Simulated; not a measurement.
# CH₆AlFOSi: geometry optimisation

The task: find the minimum of CH₆AlFOSi nearest to the start.

Computed with an electronic-structure code. Level: RKS PBE0-D4/def2-SVP.

**1. Starting geometry**

SMILES `C[SiH](F)[O][AlH2]`, 11 atoms, charge 0, spin multiplicity 1.

Atoms are counted from 1 here; the program's logs count them from 0.

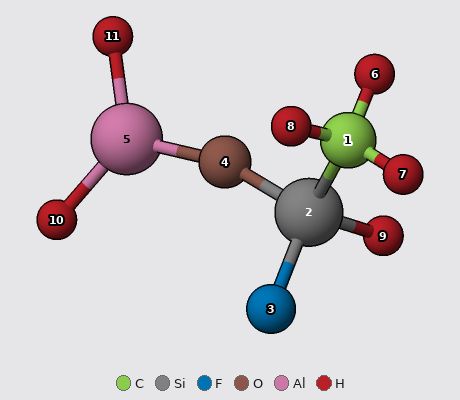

Start geometry, drawn with carbon green, silicon grey, fluorine blue, oxygen brown, aluminium pink, hydrogen red; atoms are numbered from 1 in the order of the file.

As a file:

```xyz
11

C    -1.2253   -0.2247    1.5013
Si   -0.3983    0.8285    0.2018
F     0.6154    1.8753    0.9597
O     0.4901   -0.1103   -0.8303
Al    1.7052   -0.7281   -1.8777
H    -1.9243   -0.9465    1.0324
H    -1.7996    0.4016    2.2137
H    -0.4704   -0.7987    2.0759
H    -1.3630    1.6592   -0.5922
H     3.0487    0.1052   -2.0758
H     1.3867   -2.1183   -2.5884
```

**2. Relaxation**

Contents of input.yaml:

```yaml
crystal:
  periodic: [false, false, false]
  atoms:
    - { symbol: C, position_ang: [-1.225341, -0.224699, 1.501343] }
    - { symbol: Si, position_ang: [-0.398286, 0.82846, 0.201805] }
    - { symbol: F, position_ang: [0.615438, 1.87527, 0.959658] }
    - { symbol: O, position_ang: [0.49011, -0.110306, -0.830256] }
    - { symbol: Al, position_ang: [1.705185, -0.728064, -1.877714] }
    - { symbol: H, position_ang: [-1.924298, -0.94647, 1.032409] }
    - { symbol: H, position_ang: [-1.79956, 0.40161, 2.213747] }
    - { symbol: H, position_ang: [-0.470377, -0.79875, 2.075916] }
    - { symbol: H, position_ang: [-1.362989, 1.659152, -0.592176] }
    - { symbol: H, position_ang: [3.04871, 0.105179, -2.075771] }
    - { symbol: H, position_ang: [1.386708, -2.118282, -2.588361] }
basis:
  gaussian: { orbitals: def2-SVP }
hamiltonian:
  xc: pbe0
  dispersion: d4
output:
  forces: true
relax:
  f_tol: 0.003
  max_steps: 120
```

The run is started by

```bash
$ dft run input.yaml --threads 1 --pin off --max-ram 2560MiB --backend cpu --events-out ev --progress --plain --runs-dir out
```

The log of the run:

```text
Warning: RAYON_NUM_THREADS=1 ignored (pool sized by the plan → 1); use --threads N
The last accepted step is kept in <dir> (removed where the run ends without a failure and the disk answers)
Engine: dft, aarch64-unknown-linux-gnu
Functional definition: PBE0
  parameter a = 0.25
  parameter kappa = 0.804
  parameter beta = 0.06672455060314922
  exchange = (1 - a)*pbe_x(kappa = kappa, mu = beta*pi^2/3) + a*exact_x
  correlation = pbe_c(beta = beta)
1103 factors; integrals over basis functions are off by at most 3.1e-4 eV
mean field evaluation 1: about -20347.4037 eV, gradient 6.6e1 eV
mean field evaluation 2: about -20334.0193 eV, gradient 1.0e2 eV
mean field evaluation 4: about -20355.7985 eV, gradient 4.3e0 eV
mean field evaluation 8: about -20355.8403 eV, gradient 5.3e-2 eV
mean field -20355.84032412 eV, -748.0633342273 hartree, gradient 7.3e-5 eV, S^2 0.000000; 0 other end points of the search recorded, 0 dependent functions left out
the calculation of the forces begins
reference -20355.84035873 eV, -748.0633354990 hartree; 28, 28 occupied and 80, 80 virtual orbitals, 1103 factors
relax step   1: F+E_penalty+E_count = -20356.02600951 eV  Δ(F+E_penalty+E_count) = +0.000e0 eV  max|allowed force component| = 3.471e-1 eV/Å  Δτ_max = 0.0000 Å  (24 SCF iters, accepted)
these checks for a lower state are left out or cut short: starts, cluster_reference, orbital_swaps, neighbouring_geometries, increment
1103 factors; integrals over basis functions are off by at most 3.1e-4 eV
mean field evaluation 16: about -20355.8478 eV, gradient 1.0e0 eV
mean field -20355.85630590 eV, -748.0639215468 hartree, gradient 9.3e-6 eV, S^2 0.000000; 0 other end points of the search recorded, 0 dependent functions left out
the calculation of the forces begins
reference -20355.85634046 eV, -748.0639228168 hartree; 28, 28 occupied and 80, 80 virtual orbitals, 1103 factors
relax step   2: F+E_penalty+E_count = -20356.04233888 eV  Δ(F+E_penalty+E_count) = -1.633e-2 eV  max|allowed force component| = 2.568e-1 eV/Å  Δτ_max = 0.0175 Å  (30 SCF iters, accepted)
these checks for a lower state are left out or cut short: starts, cluster_reference, orbital_swaps, neighbouring_geometries, increment
1103 factors; integrals over basis functions are off by at most 3.1e-4 eV
mean field -20355.85967340 eV, -748.0640453002 hartree, gradient 9.6e-6 eV, S^2 0.000000; 0 other end points of the search recorded, 0 dependent functions left out
the calculation of the forces begins
reference -20355.85970793 eV, -748.0640465692 hartree; 28, 28 occupied and 80, 80 virtual orbitals, 1103 factors
relax step   3: F+E_penalty+E_count = -20356.04607394 eV  Δ(F+E_penalty+E_count) = -3.735e-3 eV  max|allowed force component| = 2.150e-2 eV/Å  Δτ_max = 0.0141 Å  (29 SCF iters, accepted)
[... from here on, the SCF cycles and remarks between the steps are left out ...]
relax step   4: F+E_penalty+E_count = -20356.04614172 eV  Δ(F+E_penalty+E_count) = -6.777e-5 eV  max|allowed force component| = 1.416e-2 eV/Å  Δτ_max = 0.0022 Å  (20 SCF iters, accepted)
relax step   5: F+E_penalty+E_count = -20356.04644660 eV  Δ(F+E_penalty+E_count) = -3.049e-4 eV  max|allowed force component| = 1.948e-2 eV/Å  Δτ_max = 0.0284 Å  (28 SCF iters, accepted)
relax step   6: F+E_penalty+E_count = -20356.01854321 eV  Δ(F+E_penalty+E_count) = +2.790e-2 eV  max|allowed force component| = 1.040e0 eV/Å  Δτ_max = 0.0391 Å  (29 SCF iters, rejected (line search))
relax step   7: F+E_penalty+E_count = -20356.04655281 eV  Δ(F+E_penalty+E_count) = -1.062e-4 eV  max|allowed force component| = 3.478e-3 eV/Å  Δτ_max = 0.0110 Å  (24 SCF iters, accepted)
relax step   8: F+E_penalty+E_count = -20356.04660001 eV  Δ(F+E_penalty+E_count) = -4.720e-5 eV  max|allowed force component| = 1.596e-2 eV/Å  Δτ_max = 0.0151 Å  (29 SCF iters, accepted)
relax step   9: F+E_penalty+E_count = -20356.04657175 eV  Δ(F+E_penalty+E_count) = +2.826e-5 eV  max|allowed force component| = 1.833e-2 eV/Å  Δτ_max = 0.0271 Å  (28 SCF iters, rejected (line search))
relax step  10: F+E_penalty+E_count = -20356.04664254 eV  Δ(F+E_penalty+E_count) = -4.253e-5 eV  max|allowed force component| = 7.042e-3 eV/Å  Δτ_max = 0.0132 Å  (22 SCF iters, accepted)
relax step  11: F+E_penalty+E_count = -20356.04667805 eV  Δ(F+E_penalty+E_count) = -3.551e-5 eV  max|allowed force component| = 1.046e-2 eV/Å  Δτ_max = 0.0344 Å  (28 SCF iters, accepted)
relax step  12: F+E_penalty+E_count = -20356.04652687 eV  Δ(F+E_penalty+E_count) = +1.512e-4 eV  max|allowed force component| = 2.794e-2 eV/Å  Δτ_max = 0.0283 Å  (28 SCF iters, rejected (line search))
relax step  13: F+E_penalty+E_count = -20356.04668837 eV  Δ(F+E_penalty+E_count) = -1.032e-5 eV  max|allowed force component| = 1.154e-2 eV/Å  Δτ_max = 0.0138 Å  (29 SCF iters, accepted)
relax step  14: F+E_penalty+E_count = -20356.04670719 eV  Δ(F+E_penalty+E_count) = -1.882e-5 eV  max|allowed force component| = 1.072e-2 eV/Å  Δτ_max = 0.0100 Å  (23 SCF iters, accepted)
relax step  15: F+E_penalty+E_count = -20356.04672710 eV  Δ(F+E_penalty+E_count) = -1.991e-5 eV  max|allowed force component| = 8.093e-3 eV/Å  Δτ_max = 0.0384 Å  (29 SCF iters, accepted)
relax step  16: F+E_penalty+E_count = -20356.04548034 eV  Δ(F+E_penalty+E_count) = +1.247e-3 eV  max|allowed force component| = 9.288e-2 eV/Å  Δτ_max = 0.1225 Å  (28 SCF iters, rejected (line search))
relax step  17: F+E_penalty+E_count = -20356.04664428 eV  Δ(F+E_penalty+E_count) = +8.282e-5 eV  max|allowed force component| = 2.372e-2 eV/Å  Δτ_max = 0.0052 Å  (22 SCF iters, rejected (line search))
relax step  18: F+E_penalty+E_count = -20356.04674629 eV  Δ(F+E_penalty+E_count) = -1.919e-5 eV  max|allowed force component| = 5.314e-3 eV/Å  Δτ_max = 0.0026 Å  (20 SCF iters, accepted)
relax step  19: F+E_penalty+E_count = -20356.04676547 eV  Δ(F+E_penalty+E_count) = -1.918e-5 eV  max|allowed force component| = 6.821e-4 eV/Å  Δτ_max = 0.0066 Å  (22 SCF iters, accepted)
relax step  20: F+E_penalty+E_count = -20356.04677596 eV  Δ(F+E_penalty+E_count) = -1.049e-5 eV  max|allowed force component| = 5.113e-3 eV/Å  Δτ_max = 0.0164 Å  (23 SCF iters, accepted)
relax step  21: F+E_penalty+E_count = -20356.04678448 eV  Δ(F+E_penalty+E_count) = -8.521e-6 eV  max|allowed force component| = 1.176e-2 eV/Å  Δτ_max = 0.0220 Å  (23 SCF iters, accepted)
relax step  22: F+E_penalty+E_count = -20356.04679212 eV  Δ(F+E_penalty+E_count) = -7.638e-6 eV  max|allowed force component| = 1.056e-2 eV/Å  Δτ_max = 0.0090 Å  (23 SCF iters, accepted)
relax step  23: F+E_penalty+E_count = -20356.04680386 eV  Δ(F+E_penalty+E_count) = -1.174e-5 eV  max|allowed force component| = 5.141e-3 eV/Å  Δτ_max = 0.0182 Å  (24 SCF iters, accepted)
relax step  24: F+E_penalty+E_count = -20356.04681217 eV  Δ(F+E_penalty+E_count) = -8.312e-6 eV  max|allowed force component| = 4.975e-3 eV/Å  Δτ_max = 0.0130 Å  (23 SCF iters, accepted)
relax step  25: F+E_penalty+E_count = -20356.04682758 eV  Δ(F+E_penalty+E_count) = -1.541e-5 eV  max|allowed force component| = 6.742e-3 eV/Å  Δτ_max = 0.0234 Å  (23 SCF iters, accepted)
relax step  26: F+E_penalty+E_count = -20356.04683563 eV  Δ(F+E_penalty+E_count) = -8.054e-6 eV  max|allowed force component| = 6.539e-3 eV/Å  Δτ_max = 0.0137 Å  (23 SCF iters, accepted)
relax step  27: F+E_penalty+E_count = -20356.04676244 eV  Δ(F+E_penalty+E_count) = +7.320e-5 eV  max|allowed force component| = 2.172e-2 eV/Å  Δτ_max = 0.0324 Å  (28 SCF iters, rejected (line search))
relax step  28: F+E_penalty+E_count = -20356.04684236 eV  Δ(F+E_penalty+E_count) = -6.725e-6 eV  max|allowed force component| = 4.413e-3 eV/Å  Δτ_max = 0.0128 Å  (23 SCF iters, accepted)
relax step  29: F+E_penalty+E_count = -20356.04684430 eV  Δ(F+E_penalty+E_count) = -1.939e-6 eV  max|allowed force component| = 2.403e-3 eV/Å  Δτ_max = 0.0019 Å  (19 SCF iters, accepted)
these checks for a lower state are left out or cut short: starts, cluster_reference, orbital_swaps, neighbouring_geometries, increment
1103 factors; integrals over basis functions are off by at most 3.1e-4 eV
mean field evaluation 192: about -20355.8603 eV, gradient 3.2e-5 eV
mean field -20355.86031198 eV, -748.0640687676 hartree, gradient 3.7e-5 eV, S^2 0.000000; 0 other end points of the search recorded, 0 dependent functions left out
the calculation of the forces begins
reference -20355.86034663 eV, -748.0640700408 hartree; 28, 28 occupied and 80, 80 virtual orbitals, 1103 factors
relax step  30: F+E_penalty+E_count = -20356.04684602 eV  Δ(F+E_penalty+E_count) = -1.724e-6 eV  max|allowed force component| = 1.425e-3 eV/Å  Δτ_max = 0.0043 Å  (20 SCF iters, accepted)
1103 factors; integrals over basis functions are off by at most 3.1e-4 eV
mean field -20355.86031198 eV, -748.0640687676 hartree, gradient 3.7e-5 eV, S^2 0.000000; 1 other end points of the search recorded, 0 dependent functions left out
the calculation of the forces begins
reference -20355.86034663 eV, -748.0640700408 hartree; 28, 28 occupied and 80, 80 virtual orbitals, 1103 factors
Total energy: -20356.04688067 eV, -748.0709250405 hartree
Atom 0 at    -1.179379    -0.228624     1.492157 Å, force     0.000069     0.000857    -0.001337 eV/Å
Atom 1 at    -0.425523     0.840160     0.177264 Å, force     0.001285    -0.000941     0.000656 eV/Å
Atom 2 at     0.543056     1.925668     0.906185 Å, force    -0.000917    -0.000702    -0.000221 eV/Å
Atom 3 at     0.480255    -0.050268    -0.855395 Å, force     0.000039     0.000750    -0.000003 eV/Å
Atom 4 at     1.686246    -0.730881    -1.849787 Å, force    -0.001425     0.000552     0.001134 eV/Å
Atom 5 at    -1.847680    -0.981494     1.046480 Å, force    -0.000061    -0.000023     0.000179 eV/Å
Atom 6 at    -1.765659     0.375389     2.201653 Å, force     0.000044     0.000184     0.000259 eV/Å
Atom 7 at    -0.395689    -0.756378     2.057581 Å, force     0.000389    -0.000219     0.000117 eV/Å
Atom 8 at    -1.431684     1.621529    -0.591563 Å, force    -0.000104    -0.000077    -0.000250 eV/Å
Atom 9 at     3.118823    -0.061691    -1.876604 Å, force     0.000727     0.000148    -0.000092 eV/Å
Atom 10 at     1.282535    -2.010311    -2.687371 Å, force    -0.000046    -0.000527    -0.000443 eV/Å
Dipole moment:    -0.145748    -0.292802    -0.052558 e Å
```

It took 3.1 min on 1 thread of Arm Neoverse V1, shared host; peak memory 0.23 GiB.

Relaxation path: (the energy doesn't fall at every step)

| step | energy from step 1 (eV) | largest force component (eV/Å) |
| --- | --- | --- |
| 1 | 0.0000 | 0.3471 |
| 2 | -0.0163 | 0.2568 |
| 3 | -0.0201 | 0.0215 |
| 4 | -0.0201 | 0.0142 |
| 5 | -0.0204 | 0.0195 |
| 6 | 0.0075 | 1.0405 |
| 7 | -0.0205 | 0.0035 |
| 8 | -0.0206 | 0.0160 |
| 9 | -0.0206 | 0.0183 |
| 10 | -0.0206 | 0.0070 |
| 11 | -0.0207 | 0.0105 |
| 12 | -0.0205 | 0.0279 |
| 13 | -0.0207 | 0.0115 |
| 14 | -0.0207 | 0.0107 |
| 15 | -0.0207 | 0.0081 |
| 16 | -0.0195 | 0.0929 |
| 17 | -0.0206 | 0.0237 |
| 18 | -0.0207 | 0.0053 |
| 19 | -0.0208 | 0.0007 |
| 20 | -0.0208 | 0.0051 |
| 21 | -0.0208 | 0.0118 |
| 22 | -0.0208 | 0.0106 |
| 23 | -0.0208 | 0.0051 |
| 24 | -0.0208 | 0.0050 |
| 25 | -0.0208 | 0.0067 |
| 26 | -0.0208 | 0.0065 |
| 27 | -0.0208 | 0.0217 |
| 28 | -0.0208 | 0.0044 |
| 29 | -0.0208 | 0.0024 |
| 30 | -0.0208 | 0.0014 |

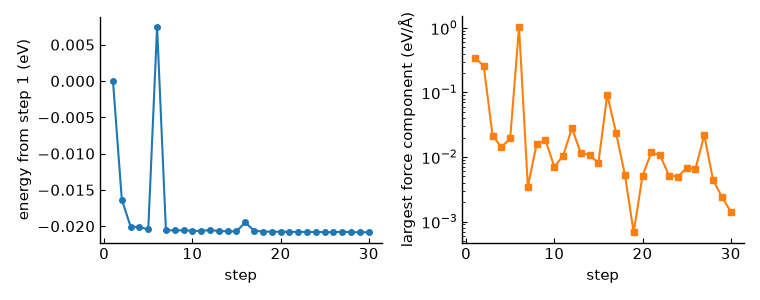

Energy and force, step by step.

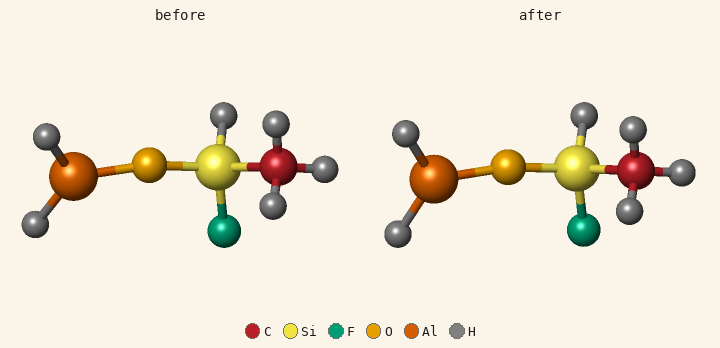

The geometry before (left) and after (right).

Bonds that changed most:

| bond | before (Å) | after (Å) | change (Å) |
| --- | --- | --- | --- |
| Si2–O4 | 1.654 | 1.637 | -0.017 |
| Si2–F3 | 1.642 | 1.627 | -0.015 |
| O4–Al5 | 1.719 | 1.705 | -0.014 |
| Si2–H9 | 1.500 | 1.488 | -0.012 |
| Al5–H10 | 1.593 | 1.581 | -0.012 |
| Al5–H11 | 1.593 | 1.582 | -0.012 |
| C1–Si2 | 1.866 | 1.855 | -0.011 |
| C1–H7 | 1.109 | 1.101 | -0.008 |

**3. Results**

```
             quantity      value
        energy gained  0.0208 eV
root mean square move    0.116 Å
        dipole moment     1.59 D
```

In words: Bond lengths: C1–Si2 1.855 Å, C1–H6 1.101 Å, C1–H7 1.101 Å, C1–H8 1.101 Å, Si2–F3 1.627 Å, Si2–O4 1.637 Å, Si2–H9 1.488 Å, O4–Al5 1.705 Å, Al5–H10 1.581 Å, Al5–H11 1.582 Å. Angles: Si2–C1–H6 110.7°, Si2–C1–H7 110.9°, Si2–C1–H8 110.5°, H6–C1–H7 108.2°, H6–C1–H8 108.2°, H7–C1–H8 108.1°, C1–Si2–F3 108.0°, C1–Si2–O4 111.0°, C1–Si2–H9 113.2°, F3–Si2–O4 108.4°, F3–Si2–H9 106.5°, O4–Si2–H9 109.5°, Si2–O4–Al5 167.6°, O4–Al5–H10 118.8°, O4–Al5–H11 116.8°, H10–Al5–H11 124.4°. No frequencies were computed here.
